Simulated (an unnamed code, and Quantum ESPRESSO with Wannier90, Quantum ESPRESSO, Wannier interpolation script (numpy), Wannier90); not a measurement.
# free-standing triangular Mo monolayer, spacing 2.904 A in the unnamed code and in Quantum ESPRESSO with Wannier90

The same cell of free-standing triangular Mo monolayer, spacing 2.904 A goes through two programs. Which numbers are robust?

Main program and level: unnamed code, and Quantum ESPRESSO with Wannier90; PBE, plane waves, spinors with spin–orbit coupling; Wannier interpolation.

### 1. The starting structure

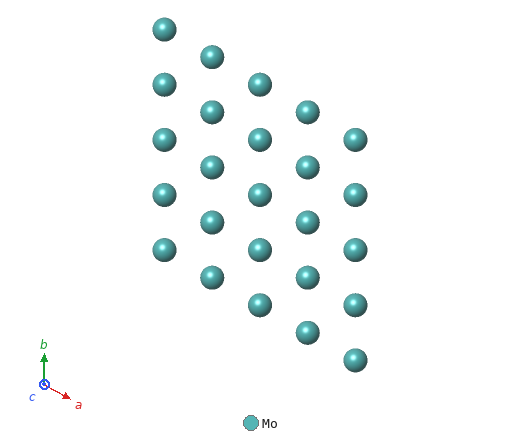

The starting structure, seen from above (molybdenum teal). 4×4×1 cells are drawn. Some periodic images of atoms are drawn too.

The cell holds 1 atom: 1 Mo. Its edges and angles: a = 2.904 Å, b = 2.904 Å, c = 14.000 Å, α = 90.0°, β = 90.0°, γ = 120.0°. model lattice. Vacuum lies along c.

 

### 2. Self-consistent run, the unnamed code

Without spin–orbit coupling the anomalous Hall conductivity of a collinear magnet vanishes, so the run uses two-component states. It also sets the energy scale for the windows of the Wannier step. With the coupling on, the direction of the moments lowers the symmetry and decides which components may be finite. A path through the zone is solved too, as a test for the model.

Starting order: parallel moments, majority spin along (0.00, 0.00, 1.00).

input.yaml reads:

```yaml
crystal:
  lattice:
    - [2.904, 0.0, 0.0]
    - [-1.452, 2.514938, 0.0]
    - [0.0, 0.0, 14.0]
  atoms:
    - { symbol: Mo, position: [0.0, 0.0, 0.5], spin: 1.0, spin_axis: [0.0, 0.0, 1.0] }
kpoints:
  mp_grid: { grid: [8, 8, 1] }
  band_path:
    path:
      - [0.0, 0.0, 0.0]
      - [0.499999983, 2.26e-08, 0.0]
      - [0.333333322, 0.3333333672, 0.0]
      - [0.0, 0.0, 0.0]
    npoints: 15
scf:
  occupations: { method: fermi_dirac, width: 0.05 }
  n_extra_bands: 14
  max_iter: 120
  lower_state_search: "off"
hamiltonian:
  xc: pbe
  pseudopotentials: { kind: nc_fr }
magnetization:
  noncollinear: true
  spin_orbit: true
basis:
  ecutwfc: 870.0
output:
  write_bands: true
  eigenvalues: true
checkpoint:
  write: ck
```

Run with:

```sh
> dft run input.yaml --threads 4 --pin off --max-ram 9216MiB --backend cpu --events-out ev --progress --plain --runs-dir out
```

Numbers of over 12 decimals in the logs are rounded to 6 here.

Log:

```text
Warning: basis.ecutwfc = 870 eV is below the records' recommended 1088.45545 eV, and the density's cutoff is lower with it unless basis.ecutrho_ratio is high enough to keep the records' density cutoff: compare with a run at a higher cutoff
scf.n_extra_bands = 14 over 14 filled bands (N_el = 14.0): the run solves 28 bands
Engine: dft, x86_64-unknown-linux-gnu
Pseudopotentials: kind: nc_fr
[...]
k-point 0: bands = [... 10 lower, -2.0780, -1.7958, -1.0832, -1.0171, -0.8952, -0.8288, 0.0071, 0.1418, ... 10 higher]
  k-point 1: bands = [... 10 lower, -1.8682, -1.5842, -1.3367, -1.2700, -0.7091, -0.6108, -0.5436, -0.4816, ... 10 higher]
  k-point 2: bands = [... 10 lower, -1.7181, -1.6392, -1.5097, -1.4277, -1.2321, -0.9603, 0.6003, 0.6479, ... 10 higher]
  k-point 9: bands = [... 10 lower, -2.0731, -1.9992, -1.0744, -1.0022, -0.7899, -0.7349, -0.1588, 0.1666, ... 10 higher]
[key lines of the parts left out:]
SCF converged after 17 iterations
Magnetization: |M| = 0.1989 μB,  M = (-0.0000, +0.0000, +0.1989) μB
Free energy (F): -1909.106418 eV
Fermi energy:    -0.776260 eV
```

Run time: 10 s. Hardware: 4 threads of AMD EPYC 9R14 (Zen 4), shared host; peak memory 0.91 GiB; 40 s of CPU time.

Numbers from this step:

```yaml
fermi_energy: -0.7763 eV
magnetization: 0.1989 μB
```

The largest moment falls to 0.11 μB, under the 0.15 μB that was set as the limit, so the next steps treat the state as non-magnetic and average over time reversal.

The cutoff lies under the one recommended for these potentials, to save time; total energies need not be converged at it.

### 3. Wannier functions

The dense sums are done on a tight-binding model made from this coarse mesh. The frozen window covers the Fermi energy, where the model has to be best; the outer window reaches high to give the trial orbitals states to project on.

Trial orbitals: Mo 5s, Mo 5p and Mo 4d (18 spinor functions). The windows are counted from the Fermi energy of the run before: outer to 38.0 eV above it, frozen to 3.0 eV.

input.yaml, the sections that differ from step 2:

```yaml
kpoints:
  mp_grid: { grid: [8, 8, 1] }
checkpoint:
  read: ck
  post_process_only: true
output:
  wannier:
    kmesh: [5, 5, 1]
    projections:
      - { species: Mo, l: s, shell: 5 }
      - { species: Mo, l: p, shell: 5 }
      - { species: Mo, l: d, shell: 4 }
    seedname: w
    disentanglement: { window: [-5.33, 37.22], frozen_window: [-5.33, 2.22] }
# crystal, scf, hamiltonian, magnetization, basis: as in step 2
```

Log:

```text
[...]
Mo: the file doesn't list 5p, so it is added from the neutral free atom
[...]
Crystal: 1 atoms, lattice volume = 102.247 Å³
Basis set: ecut = 870 eV, 5905 PW (Γ)
Bands: 28, of which v1, the nominal top of the filled ones, is band 14 counted from 1 (13 counted from 0)
Symmetry: 12 space group operations + 12 with time reversal
[...]
k-points: 10 of 64 (time reversal used)
[...]
--- Band table (eV; the first three rows and the last of 10) ---
  k-point 0: bands = [... 10 lower, -2.0780, -1.7958, -1.0832, -1.0171, -0.8952, -0.8288, 0.0071, 0.1418, ... 10 higher]
  k-point 1: bands = [... 10 lower, -1.8682, -1.5842, -1.3367, -1.2700, -0.7091, -0.6108, -0.5436, -0.4816, ... 10 higher]
  k-point 2: bands = [... 10 lower, -1.7181, -1.6392, -1.5097, -1.4277, -1.2321, -0.9603, 0.6003, 0.6479, ... 10 higher]
  k-point 9: bands = [... 10 lower, -2.0731, -1.9992, -1.0744, -1.0022, -0.7899, -0.7349, -0.1588, 0.1666, ... 10 higher]
[key lines of the parts left out:]
Magnetization: |M| = 0.1989 μB,  M = (-0.0000, +0.0000, +0.1989) μB
Free energy (F): -1909.106418 eV
Fermi energy:    -0.776260 eV
```

Run time: 68 s. Hardware: 4 threads; peak memory 2.9 GiB; 4.4 min of CPU time.

The run warns that some states missed the solver's threshold; the test on the path below shows whether that reached the model.

The run wrote the overlaps, projections and energies for the next step.

### 4. Berry-phase sums

Now the model is summed over the zone. Several meshes show the convergence; the finer ones use the symmetry of the state to skip equivalent points.

A script picks the subspace from the projections, lowers the spread by a short descent, and takes spin and orbital operators from the orthonormalised projections. Pairs of states closer than 0.02 eV are damped in the spin and orbital sums (the key broadening serves the optics alone). Meshes are rounded to multiples of the Wannier mesh, and the results are averaged over the point group, which imposes its zeros and equalities. The tops of the windows are set anew from the energies on the Wannier mesh. The cell holds 14.0 Å along the normal, vacuum included. Logs give S/cm of that cell; tables and results give the sheet's conductance, and components with a current or field along the normal have no meaning. The axis is that of the majority spin, which the programs print as a positive magnetization.

berry.in reads:

```
seed = w
model = projections
fermi_energy = -0.77626
temperature = 300
threads = 4
electrons = 6
meshes = 65 65 1  140 140 1  210 210 1
reduce_mesh = true
outer_window = -5.33 37.04
frozen_window = -5.33 2.22
subspace_iterations = 15
spread_steps = 150
start = atomic
broadening = 0.2
bands_file = bands.tsv
path = 0 0 0  0.49999998 2.26e-08 0  0.33333332 0.33333337 0  0 0 0
check_window = 1.5
```

Run with:

```sh
> python berry.py berry.in
```

Log:

```text
Wannier interpolation of Berry-phase quantities

 bands 140, functions 18, k-points 25 (5 5 1), neighbours 8
 states in the outer window: 106 to 131; frozen: 10 to 14
 subspace: Omega_I = 17.6536 A^2 after 15 iterations; least singular value of the projections 4.62e-02; spread descent 150 steps; share on the trial orbitals 0.9311
 total spread 24.8199 A^2
   n      centre (A)                     spread (A^2)
   1   -0.2369    0.0171    5.9633     1.3476
   2    0.1095   -0.1274    8.0653     1.3661
   3   -0.2281    0.0161    8.0407     1.3482
   4    0.1039   -0.1210    5.9328     1.3677
   5    0.7268    0.0080    6.9724     1.6668
   6   -0.3852   -0.0096    7.0291     2.1659
[...]
sums are averaged over 48 operations of the point group (24 with time reversal)
 Fermi level of the model for 6 electrons at 300 K: -0.7825 eV (-6 meV from the typed one)

 bands on the path within 1.5 eV of the Fermi level: miss against the run's own, r.m.s. 24.3 meV, largest 167 meV (678 levels)
 model ready after 3 s

 anomalous Hall conductivity at the Fermi level (S/cm)
   mesh            T = 0: yz          zx          xy    |  T: yz          zx          xy       seconds   points summed
   65   65    1          0.0         0.0         0.0  |         0.0         0.0         0.0       0.5      4225
  140  140    1          0.0         0.0         0.0  |         0.0         0.0         0.0       0.3      2000
  210  210    1          0.0         0.0         0.0  |         0.0         0.0         0.0       0.5      4225
 mesh 65 65 1: spin Hall z:xy x:yz y:zx    -146.0       3.0     -14.4; orbital    1326.8    -263.7     859.2; Nernst   0.000   0.000   0.000
 mesh 140 140 1: spin Hall z:xy x:yz y:zx    -128.7       2.3     -13.8; orbital    1344.3    -263.2     920.1; Nernst   0.000   0.000   0.000
 mesh 210 210 1: spin Hall z:xy x:yz y:zx    -117.9       2.4     -13.3; orbital    1355.7    -263.2     951.2; Nernst   0.000   0.000   0.000
 largest part removed by the averaging on the shifted mesh 65 65 1 (noise of model and mesh): ahc 149, shc 39, ohc 205

 at the Fermi level, T = 300 K: states below 6.000, density of states 2.382 /eV a cell
[...]
plasma energies xx yy zz (eV):    5.113    5.113    0.000
[...]
spin Hall conductivity ((hbar/e) S/cm); rows current, columns field
   x         0.0        0.0        0.0
             0.0        0.0        2.4
             0.0       13.3        0.0
   y         0.0        0.0       -2.4
             0.0        0.0        0.0
           -13.3        0.0        0.0
   z         0.0     -117.9        0.0
           117.9        0.0        0.0
             0.0        0.0        0.0
 orbital (atom-centred) Hall conductivity ((hbar/e) S/cm); rows current, columns field
   x         0.0        0.0        0.0
             0.0        0.0     -263.2
             0.0     -951.2        0.0
   y         0.0        0.0      263.2
             0.0        0.0        0.0
           951.2        0.0        0.0
   z         0.0     1355.7        0.0
         -1355.7        0.0        0.0
             0.0        0.0        0.0
[...]
done after 4 s
```

It took 4.5 s on 4 threads; peak memory 0.34 GiB; 8.1 s of CPU time.

The model follows the run's bands within 1.5 eV of the Fermi energy to 24 meV r.m.s. and 167 meV at worst, inside the 50 and 400 meV that were set as limits.

On the meshes from coarse to fine the spin Hall component z:xy at 300 K reads -0.528, -0.465 and -0.426 (hbar/e) e²/h. The last step changes it by about 9 %, in the same direction as the step before and not much less, so it is still drifting.

T = 300 K, mesh [210, 210, 1]. Table of spin Hall conductivity, z:xy by shift of the Fermi energy, zero at the neutral filling:

```
shift of the Fermi energy (eV)  spin Hall conductivity, z:xy ((hbar/e) e²/h)
                          -1.4                                        -0.253
                          -1.2                                         0.453
                          -1.0                                          0.25
                          -0.8                                        -0.274
                          -0.6                                        -0.540
                          -0.4                                        -0.713
                          -0.2                                         -1.15
                           0.0                                        -0.426
                           0.2                                        -0.207
                           0.4                                         0.535
                           0.6                                         0.478
                           0.8                                        -0.227
                           1.0                                         -0.11
                           1.2                                        -0.224
                           1.4                                       -0.0230
```

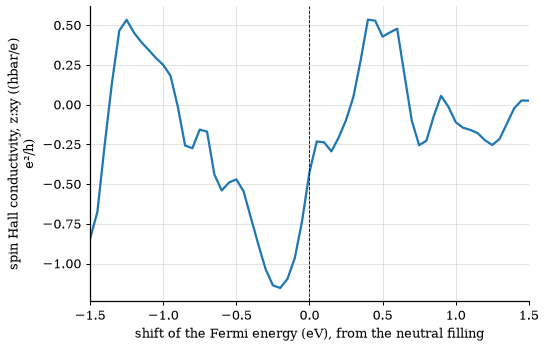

Spin Hall conductivity, z:xy against shift of the Fermi energy.

### 5. Self-consistent run, Quantum ESPRESSO

The second program starts from the same cell and the same pattern of moments (typed as fractions of the valence charge, somewhat larger).

Starting order: parallel moments, majority spin along (0.00, 0.00, 1.00).

scf.in reads:

```
&control
  calculation = 'scf', prefix = 'w', outdir = './tmp', pseudo_dir = './pseudo'
/
&system
  ibrav = 0, nat = 1, ntyp = 1
  ecutwfc = 68
  occupations = 'smearing', smearing = 'fd', degauss = 0.003675
  nbnd = 29
  noncolin = .true., lspinorb = .true.
  starting_magnetization(1) = 0.107, angle1(1) = 0.0000, angle2(1) = 0.0000
/
&electrons
  conv_thr = 1e-09, mixing_beta = 0.4, mixing_mode = 'plain', electron_maxstep = 100
/
CELL_PARAMETERS angstrom
 2.90400000 0.00000000 0.00000000
 -1.45200000 2.51493800 0.00000000
 0.00000000 0.00000000 14.00000000
ATOMIC_SPECIES
 Mo 1.0 Mo.upf
ATOMIC_POSITIONS crystal
 Mo 0.00000000 0.00000000 0.50000000
K_POINTS automatic
 8 8 1 0 0 0
```

Run with:

```sh
> OMP_NUM_THREADS=1 mpirun -n 4 pw.x -nk 4 -in scf.in > scf.out
```

Log:

```text
[excerpt: banner, timings and solver notes left out]
Program PWSCF v.7.5 starts
     bravais-lattice index     =            0
     lattice parameter (alat)  =       5.4878  a.u.
     unit-cell volume          =     689.9991 (a.u.)^3
     number of atoms/cell      =            1
     number of atomic types    =            1
     number of electrons       =        14.00
     number of Kohn-Sham states=           29
[...]
Called by *egterg:
     Called by h_psi:
     General routines
     Parallel routines
=------------------------------------------------------------------------------=
   JOB DONE.
=------------------------------------------------------------------------------=
=------------------------------------------------------------------------------=
   JOB DONE.
=------------------------------------------------------------------------------=
[key lines of the parts left out:]
total magnetization       =    -0.00    -0.00     0.20 Bohr mag/cell
!    total energy              =    -140.31800551 Ry
the Fermi energy is    -0.7758 ev
convergence has been achieved in  16 iterations
```

Numbers from this step:

```
Fermi energy           : -0.7758 eV
magnetization          : 0, 0, 0.2 μB
absolute magnetization : 0.2 μB
```

The largest moment falls to 0.13 μB, under the 0.15 μB that was set as the limit, so the next steps treat the state as non-magnetic and average over time reversal.

### 6. Non-self-consistent run

This interface needs every point of a uniform mesh, without symmetry, and many empty states for the outer window.

nscf.in reads:

```
&control
  calculation = 'nscf', prefix = 'w', outdir = './tmp', pseudo_dir = './pseudo', verbosity = 'low'
/
&system
  ibrav = 0, nat = 1, ntyp = 1
  ecutwfc = 68
  occupations = 'smearing', smearing = 'fd', degauss = 0.003675
  nbnd = 89
  noncolin = .true., lspinorb = .true.
  starting_magnetization(1) = 0.107, angle1(1) = 0.0000, angle2(1) = 0.0000
  nosym = .true., noinv = .true.
/
&electrons
  conv_thr = 1e-09, mixing_beta = 0.4, mixing_mode = 'plain', electron_maxstep = 100, diago_full_acc = .true.
/
CELL_PARAMETERS angstrom
 2.90400000 0.00000000 0.00000000
 -1.45200000 2.51493800 0.00000000
 0.00000000 0.00000000 14.00000000
ATOMIC_SPECIES
 Mo 1.0 Mo.upf
ATOMIC_POSITIONS crystal
 Mo 0.00000000 0.00000000 0.50000000
K_POINTS crystal
25
 0.0000000000 0.0000000000 0.0000000000 0.04000000
 0.0000000000 0.2000000000 0.0000000000 0.04000000
 0.0000000000 0.4000000000 0.0000000000 0.04000000
 ... (the rest of the uniform mesh)
```

Run with:

```sh
> OMP_NUM_THREADS=1 mpirun -n 4 pw.x -nk 4 -in nscf.in > nscf.out
```

Log:

```text
[excerpt: banner, timings and solver notes left out]
[banner, memory and clock lines left out]
     bravais-lattice index     =            0
     lattice parameter (alat)  =       5.4878  a.u.
     unit-cell volume          =     689.9991 (a.u.)^3
     number of atoms/cell      =            1
     number of atomic types    =            1
     number of electrons       =        14.00
     number of Kohn-Sham states=           89
     kinetic-energy cutoff     =      68.0000  Ry
     charge density cutoff     =     272.0000  Ry
[...]
20.0485  20.0785  20.4020  20.4610  20.5337  20.6127  21.1753  21.2644
    21.9555  22.0272  22.7990  22.8786  23.0872  23.1403  24.4055  24.4685
    25.2645  25.3558  25.4068  25.5109  25.7010  25.7419  26.7851  26.8587
    27.2826  27.3893  28.0632  28.1635  28.6468  28.7458  29.8048  29.8755
    30.2248
     the Fermi energy is    -0.6759 ev
     (compare with:    -0.7758 eV, computed in scf)
     XML data file, pseudopotentials, collected wavefunctions
```

### 7. The interface to Wannier90

Overlaps between neighbouring points give spreads and the position operator; the spin matrices serve the spin current.

pw2wan.in reads:

```
&inputpp
  outdir = './tmp', prefix = 'w', seedname = 'w'
  write_mmn = .true., write_amn = .true., write_spn = .true., spn_formatted = .true.
/
```

Run with:

```sh
> OMP_NUM_THREADS=1 mpirun -n 4 pw2wannier90.x -in pw2wan.in > pw2wannier90.out
```

Log:

```text
[excerpt: banner, timings and solver notes left out]
[banner, memory and clock lines left out]
     Reading nscf_save data
     ./tmp/w.save/
     IMPORTANT: XC functional enforced from input :
     Exchange-correlation= PBE
                           (   1   4   3   4   0   0   0)
     Any further DFT definition will be discarded
     Please, verify this is what you really want
     Reading collected, re-writing distributed wavefunctions
      Spin CASE ( non-collinear )
  Wannier mode is: standalone
  -----------------
  *** Reading nnkp
  -----------------
[...]
0.000000    0.000000    2.410468  1  1  1    1.000000
[... cut ...]
  *** Compute  A projections
  Number of local k points =       25
  AMN calculated
  ---------------
  *** Compute  M
  ---------------
  Number of local k points =       25
  MMN calculated
  ------------------
  *** Compute  Spin
  ------------------
  Number of local k points =       25
  SPIN calculated
  *** Orbital terms are not computed
  *** SHC terms are not computed
  ----------------
  *** Write bands
  ----------------
  *** Plot info is not printed
  *** Parity info is not printed
  ------------
  *** Stop pp
  ------------
     Internal routines:
     Internal routines:
```

[end of part 1 of 2]

[Logs and program files are shortened in this print: banners, set-up blocks, solver, clock and traceback lines can be left out without a mark of their own.]

[Logs are printed without paths, hosts, clocks, repeated set-up lines and the standing remarks that a program may print on its own settings, such as how far it seeks lower states.]

[Hosts, paths, dates, database ids (printed as entryN), source tags and the programs' standing remarks are cut or masked in the printed files.]

[Where a cell is said to come from a database of computed structures, the database is the Materials Project.]

[Lattice constants of own cells that a recipe calls measured were typed without a cited source.]
